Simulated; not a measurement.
**Sensitivity of the G0W0 gap of Te3As2 (quintuple layer)**

A base run on Te3As2 (quintuple layer), then changed inputs.

Calculated with an electronic-structure code; G0W0 on PBE, plane waves, PAW; PAW set soft_1.

In doubt: GW ran without a cut-off Coulomb interaction for the vacuum (step 4), so the values of those runs are not to be relied on.

**1. The starting structure**

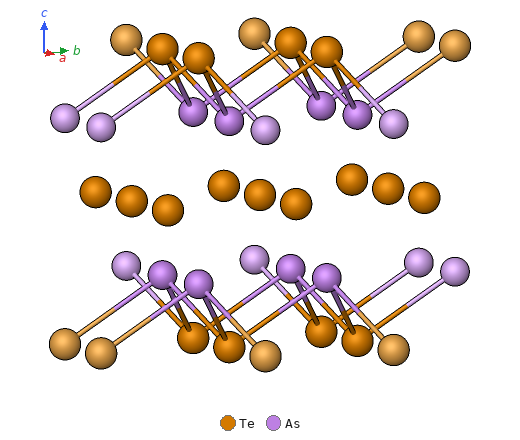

The cell as given, from the side, with the c axis up (tellurium orange, arsenic purple). 2×2×1 cells are drawn. Some periodic images of atoms are drawn too.

The cell holds 5 atoms: 3 Te and 2 As. Cell: a = 4.068 Å, b = 4.068 Å, c = 37.100 Å, α = 90.0°, β = 90.0°, γ = 120.0°. Vacuum lies along c.

The structure was relaxed with PBE. The runs that relaxed it are not among those shown. Spin-orbit coupling is left out unless a step names it. The Coulomb interaction is cut off across the vacuum.

**2. The base run: 3×3×1 mesh, 294 empty bands, screening to 39 eV, PAW set soft_1 files**

G0W0 replaces the xc potential by the self-energy, built once from these orbitals. Only a window of levels is corrected, while the sums run over the empty bands that the input names. This step takes PAW set soft_1 files.

File input.yaml:

```yaml
crystal:
  lattice:
    - [4.0679918065, 0.0, 0.0]
    - [-2.0339959032, 3.5229842468, 0.0]
    - [0.0, 0.0, 37.1]
  atoms:
    - { symbol: Te, position: [0.0, 0.0, 0.5] }
    - { symbol: As, position: [0.3333333333, 0.6666666667, 0.5501909022] }
    - { symbol: As, position: [0.6666666667, 0.3333333333, 0.4498090978] }
    - { symbol: Te, position: [0.6666666667, 0.3333333333, 0.5934760859] }
    - { symbol: Te, position: [0.3333333333, 0.6666666667, 0.4065239141] }
  periodic: [true, true, false]
kpoints:
  mp_grid: { grid: [3, 3, 1] }
hamiltonian:
  xc: pbe
  pseudopotentials: { kind: paw, paw: { folder: soft_1 } }
scf:
  occupations: { method: fixed }
gw:
  n_empty_bands: 294
  ecut_chi: 39.0
  qp_bands: [v2, c2]
  qp_kpoints: band_edges
  screening: { model: contour_deformation }
```

Started as:

```bash
$ dft run input.yaml --threads 4 --pin off --max-ram 17510MiB --backend cpu --events-out ev --progress --plain --runs-dir out
```

Numbers of over 12 decimals in the logs are rounded to 6 here.

Log:

```text
Engine: dft, aarch64-unknown-linux-gnu
Pseudopotentials: kind: paw
Pseudopotential: Te, paw, valence charge 16, recommended cutoff 420 eV (normal), soft_1/Te.paw
Pseudopotential: As, paw, valence charge 15, recommended cutoff 420 eV (normal), soft_1/As.paw
Functional definition: PBE
  parameter kappa = 0.804
  parameter beta = 0.066725
  exchange = pbe_x(kappa = kappa, mu = beta*pi^2/3)
  correlation = pbe_c(beta = beta)
Crystal: 5 atoms, lattice volume = 531.698 Å³
Basis set: ecut = 420 eV, 10407 PW (Γ)
Bands: 47, of which v1, the nominal top of the filled ones, is band 39 counted from 1 (38 counted from 0)
Symmetry: 12 space group operations
Space group: P-3m1 (ITA 164), of the structure as read, at distance tolerance 8.1e-5 Å
k-points: 3 of 9
Non-local potential: Te, projectors of the file, l = 0: 2, l = 1: 2, l = 2: 2, l = 3: 1
Non-local potential: As, projectors of the file, l = 0: 2, l = 1: 2, l = 2: 3, l = 3: 1
PAW form: soft (Blöchl's): semilocal exchange-correlation on the pseudo side does not see the compensation charge
PAW one-centre angular grid: Te, 590 points (default); XC on 64 Gauss nodes
PAW one-centre angular grid: As, 590 points (default); XC on 64 Gauss nodes
Initial density: superposition of atomic densities (neutral atoms: chi_scale 0, normalization atom)
Initial wavefunctions: pseudopotential atomic-orbital guess
Functional: x = pbe(κ = 0.804, μ = 0.219515), c = pbe(β = 0.066725)
iter 1 solved again at ethr=4.97e-4 eV; its pass at ethr=3.10e-3 eV (dr2=3.88e-1 eV) is discarded
SCF iter   1: F=—  HF=-30652.566533 eV  |F-HF|=—  |Δ(HF+E_count)|=         —  Δρ=7.66e-3  dr2=3.98e-1  ethr=4.97e-4  ⟨swp⟩=2.0  Hψ=723  notcnv=0  defer=16
preconditioner: auto → Resta (q_TF=auto, 1.981 Å⁻¹)  ε∞=1.9  [insulator: Δε(μ)=1.242 eV  Ē_g=8.847 eV  n_scr=88 (ndim 8)  ℏωp=8.5 eV  f_vac=0.707  ε∞_Penn≈1.9  vacuum switching on, ρ_ref=5.7e-3 e/Å³]
SCF iter   2: F=—  HF=-30652.578744 eV  |F-HF|=—  |Δ(HF+E_count)|=   1.22e-2  Δρ=4.63e-3  dr2=4.72e-1  ethr=4.97e-4  ⟨swp⟩=3.3  Hψ=193  notcnv=0  defer=16
SCF iter   3: F=—  HF=-30652.576673 eV  |F-HF|=—  |Δ(HF+E_count)|=   2.07e-3  Δρ=3.61e-3  dr2=4.19e-1  ethr=4.97e-4  ⟨swp⟩=4.0  Hψ=205  notcnv=0  defer=16
SCF iter   4: F=—  HF=-30652.542948 eV  |F-HF|=—  |Δ(HF+E_count)|=   3.37e-2  Δρ=9.17e-4  dr2=2.84e-3  ethr=4.97e-4  ⟨swp⟩=3.0  Hψ=202  notcnv=0  defer=16
SCF iter   5: F=—  HF=-30652.543550 eV  |F-HF|=—  |Δ(HF+E_count)|=   6.02e-4  Δρ=2.53e-4  dr2=2.39e-4  ethr=3.64e-6  ⟨swp⟩=4.0  Hψ=277  notcnv=0  defer=17
SCF iter   6: F=—  HF=-30652.543629 eV  |F-HF|=—  |Δ(HF+E_count)|=   7.89e-5  Δρ=4.31e-5  dr2=1.63e-5  ethr=3.06e-7  ⟨swp⟩=4.0  Hψ=300  notcnv=0  defer=16
SCF iter   7: F=—  HF=-30652.543631 eV  |F-HF|=—  |Δ(HF+E_count)|=   1.78e-6  Δρ=1.60e-5  dr2=2.30e-6  ethr=2.09e-8  ⟨swp⟩=3.7  Hψ=284  notcnv=0  defer=16
SCF iter   8: F=—  HF=-30652.543632 eV  |F-HF|=—  |Δ(HF+E_count)|=   1.41e-6  Δρ=4.10e-6  dr2=1.07e-7  ethr=2.95e-9  ⟨swp⟩=4.0  Hψ=292  notcnv=0  defer=17
SCF iter   9: F=-30652.543632 eV  HF=-30652.543632 eV  |F-HF|=2.42e-9  |Δ(HF+E_count)|=   6.43e-8  Δρ=9.36e-7  dr2=6.55e-9  ethr=1.28e-10  ⟨swp⟩=21.0  Hψ=793  notcnv=0
SCF 1 converged in 9 iterations: F = -30652.543632 eV  dr2 = 6.55e-9
[...]
NSCF: frozen V_eff on 3 k-points
G₀W₀ screening: q 1/3
[... further progress lines ...]
NSCF: frozen V_eff on 1 k-points
SCF converged after 9 iterations
Free energy (F): -30652.543632 eV
Harris-Foulkes:  -30652.543632 eV  (|F-HF|=2.42e-9)
Internal energy: -30652.543632 eV  (E = F + TS)
E sigma→0 (E₀):  -30652.543632 eV
Fermi energy:    -5.286126 eV
--- Per-component energies (eV) ---
  E_band       = -2349.319898
  E_kinetic    = 704.342823
  E_local      = -252295.206430  (includes V_loc(G=0)·N_el)
  E_nonlocal   = -589.092229
  E_hartree    = 125845.102574
  E_xc         = -505.475491
  E_vxc        = -449.436776  (∫ρ·V_xc dr)
  E_paw        = -18038.936680  (= ΣΔE_a)
  E_vpaw       = -1410.114163  (= ΣTr[D̂ρ^β])
  E_aug_tail   = 0.000256  (compensation charges beyond the density's cutoff)
  E_ewald      = 114226.721545
  E_smearing   = -0.000000  (= −TS)
  E_closure    = 0.000000  (closes the sum)
  Σ components = -30652.543632   (vs F -30652.543632, Δ=0.00e0)
--- Band table (eV) ---
  k-point 0: bands = [... 35 lower, -6.1136, -5.6243, -5.2861, -5.2861, -4.1127, -3.8183, -3.8183, -2.6313, ... 4 higher]
  k-point 1: bands = [... 35 lower, -7.0972, -6.1573, -5.5852, -5.4130, -3.6518, -3.1438, -3.0002, -1.7238, ... 4 higher]
  k-point 2: bands = [... 35 lower, -7.8842, -6.4053, -5.4843, -5.4843, -3.3791, -2.7575, -2.7575, -1.3819, ... 4 higher]
--- G₀W₀: contour deformation, 6 samples at zero and on the imaginary axis and 1 off it, 9 q-points, 294 empty bands' worth ---
  eigenvalues of the whole cell's RPA ε∞ on this k-mesh (on a slab, of 1 + 4πα/V) = 1.2510, 14.2571, 14.2571; static W/v taken at q = 0 is 0.218144
  gw.qp_kpoints: band_edges: 3 of 3 stored k-points solved, in 1 pass; an edge of the gap read off the rows below is read off those points alone
    ik  band        ε_KS         Σx   Σc(E_QP)       V_xc       Z   E_QP_lin       E_QP  E_QP is
     0    38     -5.2861   -15.1239     1.4270   -13.9946  0.7006    -4.9915    -4.9884  root
     0    39     -5.2861   -15.1239     1.4270   -13.9946  0.7006    -4.9915    -4.9884  root
     0    40     -4.1127   -10.3646    -3.1898   -13.8662  0.7124    -3.7969    -3.8008  root
     0    41     -3.8183   -11.0542    -2.5456   -13.8201  0.7009    -3.5962    -3.5980  root
     1    38     -5.5852   -13.9845     1.0443   -13.2717  0.6992    -5.2576    -5.2537  root
     1    39     -5.4130   -15.0999     1.5114   -13.8830  0.6982    -5.1215    -5.1184  root
     1    40     -3.6518   -10.1434    -2.9947   -13.3327  0.7085    -3.4558    -3.4573  root
     1    41     -3.1438   -10.9355    -2.8428   -14.0357  0.6964    -2.8835    -2.8865  root
     2    38     -5.4843   -14.5131     1.2983   -13.5474  0.6994    -5.1556    -5.1516  root
     2    39     -5.4843   -14.5131     1.2983   -13.5474  0.6994    -5.1556    -5.1516  root
     2    40     -3.3791    -9.7437    -3.0314   -12.9481  0.7053    -3.2049    -3.2061  root
     2    41     -2.7575   -10.4969    -3.0486   -13.7725  0.6945    -2.5277    -2.5305  root
```

Wall time 28 s (4 threads of Arm Neoverse V2, shared host); peak memory 1.9 GiB.

In the SCF lines HF is the Harris–Foulkes energy and dr2 the Hartree energy of the density residual, in eV; the loop may stop once dr2 is under the threshold and the program's other checks hold. Hψ counts applications of the Hamiltonian.

Numbers from this step:

| Quantity | Value |
| --- | --- |
| bands summed | 333 |
| plane waves in the screening matrix | 277 |
| q-points in the mesh | 9 |
| G0W0 gap on the mesh | 1.188 eV |
| k of the valence top | 0, 0, 0 |
| k of the conduction bottom | 0, 0, 0 |
| starting gap on the mesh | 1.173 eV |
| Z at the valence top | 0.7006 |
| Z at the conduction bottom | 0.7124 |
| least direct G0W0 gap on the computed points | 1.188 eV |

The gap on the mesh goes from 1.17 eV to 1.19 eV, a correction of +0.01 eV. Between the two edge states, bare exchange in place of the xc potential would open the gap by 4.63 eV, and correlation takes back 4.62 eV.

**3. Variant: taller cell**

The cell differs from the one that the last finished run ended in (c 37.100 → 49.100 Å).

File input.yaml:

```yaml
crystal:
  lattice:
    - [4.0679918065, 0.0, 0.0]
    - [-2.0339959032, 3.5229842468, 0.0]
    - [0.0, 0.0, 49.1]
  atoms:
    - { symbol: Te, position: [0.0, 0.0, 0.5] }
    - { symbol: As, position: [0.3333333333, 0.6666666667, 0.5379242866] }
    - { symbol: As, position: [0.6666666667, 0.3333333333, 0.4620757134] }
    - { symbol: Te, position: [0.6666666667, 0.3333333333, 0.5706306067] }
    - { symbol: Te, position: [0.3333333333, 0.6666666667, 0.4293693933] }
  periodic: [true, true, false]
kpoints:
  mp_grid: { grid: [3, 3, 1] }
hamiltonian:
  xc: pbe
  pseudopotentials: { kind: paw, paw: { folder: soft_1 } }
scf:
  occupations: { method: fixed }
gw:
  n_empty_bands: 389
  ecut_chi: 39.0
  qp_bands: [v2, c2]
  qp_kpoints: band_edges
  screening: { model: contour_deformation }
```

Log:

```text
[...]
Crystal: 5 atoms, lattice volume = 703.675 Å³
Basis set: ecut = 420 eV, 13725 PW (Γ)
Bands: 47, of which v1, the nominal top of the filled ones, is band 39 counted from 1 (38 counted from 0)
[... 1 set-up line as in the run before ...]
[...]
k-points: 3 of 9
[...]
SCF iter  10: F=-30652.543670 eV  HF=-30652.543670 eV  |F-HF|=2.78e-9  |Δ(HF+E_count)|=   4.75e-8  Δρ=6.67e-7  dr2=4.01e-9  ethr=1.28e-10  ⟨swp⟩=26.0  Hψ=907  notcnv=0
SCF 1 converged in 10 iterations: F = -30652.543670 eV  dr2 = 4.01e-9
[...]
NSCF: frozen V_eff on 3 k-points
G₀W₀ screening: q 1/3
[... further progress lines ...]
[...]
SCF converged after 10 iterations
Free energy (F): -30652.543670 eV
[...]
Internal energy: -30652.543670 eV  (E = F + TS)
E sigma→0 (E₀):  -30652.543670 eV
Fermi energy:    -5.286043 eV
[...]
--- Band table (eV) ---
  k-point 0: bands = [... 35 lower, -6.1135, -5.6242, -5.2860, -5.2860, -4.1126, -3.8182, -3.8182, -2.6312, ... 4 higher]
  k-point 1: bands = [... 35 lower, -7.0971, -6.1573, -5.5851, -5.4129, -3.6517, -3.1437, -3.0001, -1.7237, ... 4 higher]
  k-point 2: bands = [... 35 lower, -7.8842, -6.4052, -5.4842, -5.4842, -3.3790, -2.7575, -2.7575, -1.3818, ... 4 higher]
[...]
0    38     -5.2860   -15.1239     1.4246   -13.9946  0.7006    -4.9938    -4.9908  root
     0    39     -5.2860   -15.1239     1.4246   -13.9946  0.7006    -4.9938    -4.9908  root
     0    40     -4.1126   -10.3646    -3.1930   -13.8662  0.7124    -3.8001    -3.8039  root
     0    41     -3.8182   -11.0542    -2.5481   -13.8201  0.7008    -3.5986    -3.6003  root
     1    38     -5.5851   -13.9845     1.0418   -13.2717  0.6992    -5.2599    -5.2561  root
     1    39     -5.4129   -15.0999     1.5090   -13.8830  0.6982    -5.1238    -5.1207  root
     1    40     -3.6517   -10.1434    -2.9974   -13.3327  0.7085    -3.4584    -3.4598  root
     1    41     -3.1437   -10.9355    -2.8453   -14.0357  0.6964    -2.8859    -2.8888  root
     2    38     -5.4842   -14.5131     1.2959   -13.5474  0.6994    -5.1578    -5.1539  root
     2    39     -5.4842   -14.5131     1.2959   -13.5474  0.6994    -5.1578    -5.1539  root
     2    40     -3.3790    -9.7437    -3.0334   -12.9481  0.7053    -3.2068    -3.2080  root
     2    41     -2.7575   -10.4968    -3.0510   -13.7725  0.6945    -2.5301    -2.5328  root
```

Wall time 61 s (4 threads); peak memory 2.9 GiB.

The G0W0 gap on the mesh is 1.187 eV.

Against the base:

```
        setting  base  variant
    empty bands   294      389
cell height (Å)  37.1     49.1
```

```
                                    quantity  variant   base
                    starting gap on the mesh    1.173  1.173
                        G0W0 gap on the mesh    1.187  1.188
least direct G0W0 gap on the computed points    1.187  1.188
                        Z at the valence top    0.701  0.701
                  Z at the conduction bottom    0.712  0.712
```

**4. Variant: repeated sheets, Coulomb interaction not cut**

The cell differs from the one that the last finished run ended in (c 49.100 → 15.000 Å).

File input.yaml:

```yaml
crystal:
  lattice:
    - [4.0679918065, 0.0, 0.0]
    - [-2.0339959032, 3.5229842468, 0.0]
    - [0.0, 0.0, 15.0]
  atoms:
    - { symbol: Te, position: [0.0, 0.0, 0.5] }
    - { symbol: As, position: [0.3333333333, 0.6666666667, 0.6241388315] }
    - { symbol: As, position: [0.6666666667, 0.3333333333, 0.3758611685] }
    - { symbol: Te, position: [0.6666666667, 0.3333333333, 0.7311975191] }
    - { symbol: Te, position: [0.3333333333, 0.6666666667, 0.2688024809] }
  periodic: [true, true, true]
kpoints:
  mp_grid: { grid: [3, 3, 1] }
hamiltonian:
  xc: pbe
  pseudopotentials: { kind: paw, paw: { folder: soft_1 } }
scf:
  occupations: { method: fixed }
gw:
  n_empty_bands: 118
  ecut_chi: 39.0
  qp_bands: [v2, c2]
  qp_kpoints: band_edges
  screening: { model: contour_deformation }
```

Log:

```text
[...]
Crystal: 5 atoms, lattice volume = 214.972 Å³
Basis set: ecut = 420 eV, 4167 PW (Γ)
Bands: 47, of which v1, the nominal top of the filled ones, is band 39 counted from 1 (38 counted from 0)
[... 1 set-up line as in the run before ...]
[...]
k-points: 3 of 9
[...]
SCF iter   9: F=-30652.543901 eV  HF=-30652.543901 eV  |F-HF|=1.36e-9  |Δ(HF+E_count)|=   1.08e-7  Δρ=1.13e-6  dr2=4.42e-9  ethr=1.28e-10  ⟨swp⟩=14.3  Hψ=603  notcnv=0
SCF 1 converged in 9 iterations: F = -30652.543901 eV  dr2 = 4.42e-9
[...]
G₀W₀ screening: q 1/3
[... further progress lines ...]
[...]
SCF converged after 9 iterations
Free energy (F): -30652.543901 eV
[...]
Internal energy: -30652.543901 eV  (E = F + TS)
E sigma→0 (E₀):  -30652.543901 eV
Fermi energy:    3.872317 eV
[...]
--- Band table (eV) ---
  k-point 0: bands = [... 35 lower, 3.0385, 3.5395, 3.8723, 3.8723, 5.0430, 5.3402, 5.3402, 6.5336, ... 4 higher]
  k-point 1: bands = [... 35 lower, 2.0615, 3.0014, 3.5734, 3.7454, 5.5075, 6.0148, 6.1593, 7.4251, ... 4 higher]
  k-point 2: bands = [... 35 lower, 1.2745, 2.7534, 3.6736, 3.6736, 5.7780, 6.4038, 6.4038, 7.7805, ... 4 higher]
[...]
bands read: the sum over 157 bands ends inside a degenerate multiplet in 1 slot, whose members it reads at an even weight; the widest, k=0: bands 157 to 158 (counted from 1) at 1/2 each
[...]
0    38      3.8723   -15.4449     1.6757   -13.9946  0.7173     4.0964     4.0978  root
     0    39      3.8723   -15.4449     1.6757   -13.9946  0.7173     4.0964     4.0978  root
     0    40      5.0430   -10.1048    -3.2354   -13.8482  0.7301     5.5593     5.5509  root
     0    41      5.3402   -10.7387    -2.6438   -13.8201  0.7177     5.7836     5.7778  root
     1    38      3.5734   -14.3799     1.3267   -13.2721  0.7157     3.7908     3.7922  root
     1    39      3.7454   -15.4280     1.7629   -13.8830  0.7146     3.9619     3.9633  root
     1    40      5.5075    -9.8064    -3.0988   -13.3365  0.7255     5.9450     5.9387  root
     1    41      6.0148   -10.6172    -2.9431   -14.0361  0.7130     6.4995     6.4905  root
     2    38      3.6736   -14.9171     1.5862   -13.5434  0.7157     3.8847     3.8861  root
     2    39      3.6736   -14.9171     1.5862   -13.5434  0.7157     3.8847     3.8861  root
     2    40      5.7780    -9.3979    -3.1388   -12.9379  0.7222     6.1849     6.1792  root
     2    41      6.4038   -10.1353    -3.1812   -13.7933  0.7106     6.8902     6.8806  root
```

Elapsed: 5.5 s, on 4 threads; peak memory 0.61 GiB.

Against the base:

```
        setting               base  variant
    empty bands                294      118
cell height (Å)               37.1     15.0
Coulomb cut-off  across the vacuum     none
```

```
                                    quantity  variant   base
                    starting gap on the mesh    1.171  1.173
                        G0W0 gap on the mesh    1.453  1.188
least direct G0W0 gap on the computed points    1.453  1.188
                        Z at the valence top    0.717  0.701
                  Z at the conduction bottom    0.730  0.712
```

**5. Summary of results**

- base: 1.19 eV, 28 s
- taller cell: 1.19 eV, 61 s
- repeated sheets, Coulomb interaction not cut: 1.45 eV, 5.5 s

What this shows: Taller cell: the gap moves by −0.001 eV and the time by a factor of 2.2. The variant differs from the base in empty bands and cell height together, so the change can't be laid to one of them. Repeated sheets, Coulomb interaction not cut: the gap moves by +0.27 eV and the time by a factor of 0.19; such settings are too crude to quote. The variant differs from the base in empty bands, cell height and Coulomb cut-off together, so the change can't be laid to one of them. All runs here use a coarse mesh and modest cutoffs; they test settings and are not final values. Mesh or cutoff lie under what a gap needs, so these runs test behaviour and cost; their gaps are not to be quoted. The mesh in the plane is coarse for a sheet; gap and any exciton binding can still move on denser ones. The many-body steps are scalar-relativistic: spin-orbit coupling is not in them.

[Paths, hosts, dates, memory and timing lines, banners, echoed tables and standing remarks are left out of the program output.]

[Logs are printed without paths, hosts, clocks, repeated set-up lines and the standing remarks that a program may print on its own settings, such as how far it seeks lower states.]

[Runs of the session that timed out or met a known fault of the program may be left out.]

[Cells called generated may have been cut or substituted from an entry of the Crystallography Open Database or the Materials Project.]

[Hosts, paths, dates, database ids (printed as entryN), source tags and the programs' standing remarks are cut or masked in the printed files.]
